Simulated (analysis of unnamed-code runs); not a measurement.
# Image-charge correction for Cd_Ga in GaN, charge −1

Cd on a Ga site in GaN (F4̄3m), in a supercell of 54 atoms by PBEsol in Quantum ESPRESSO. The plot shows how the electrostatic potential at each atom differs from that in the perfect host once the defect carries the charge −1, beside the potential of a point charge in the host's dielectric, repeated with the cell.

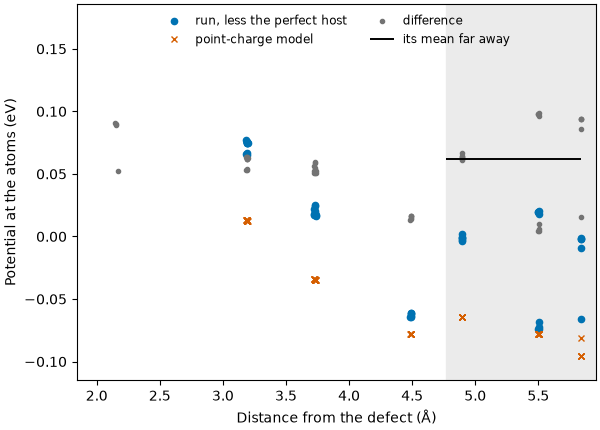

Near the defect the model needn't fit, since the charge is spread out and the atoms there have moved; far away the two should differ by a constant alone. The shaded range begins at 4.8 Å, the radius of the largest sphere that fits into the cell around the defect. Over the 19 atoms there the difference averages 0.062 eV, with a spread of 0.035 eV. The correction to the formation energy is the model's energy plus the charge times that shift: 0.232 + (−1) × (0.062) = 0.170 eV. The marks of four atoms near the defect lie partly outside the plot.

Unless a measurement is named, the values are calculated.

Measured cost of this study's runs, whether or not they are used above (Quantum ESPRESSO's pw.x and pp.x, CdGa26N27, 54 atoms), all on 4 MPI ranks of Arm Neoverse V1, shared host:

| run | level | charge | k-mesh | cutoff | wall time |
| --- | --- | --- | --- | --- | --- |
| relaxation of atoms and post-processing | PBEsol | -1 | – | 367.4 eV | 12 min |
| relaxation of atoms and post-processing | PBEsol, spin-polarised | 0 | – | 367.4 eV | 24 min |
| relaxation of atoms and post-processing | PBEsol | -1 | – | 544.2 eV | 5.8 min |
| SCF and post-processing | PBEsol | -1 | 2×2×2 | 544.2 eV | 9.7 min |
| relaxation of atoms and post-processing | PBEsol, spin-polarised | 0 | – | 544.2 eV | 37 min |
| SCF and post-processing | PBEsol, spin-polarised | 0 | 2×2×2 | 544.2 eV | 35 min |
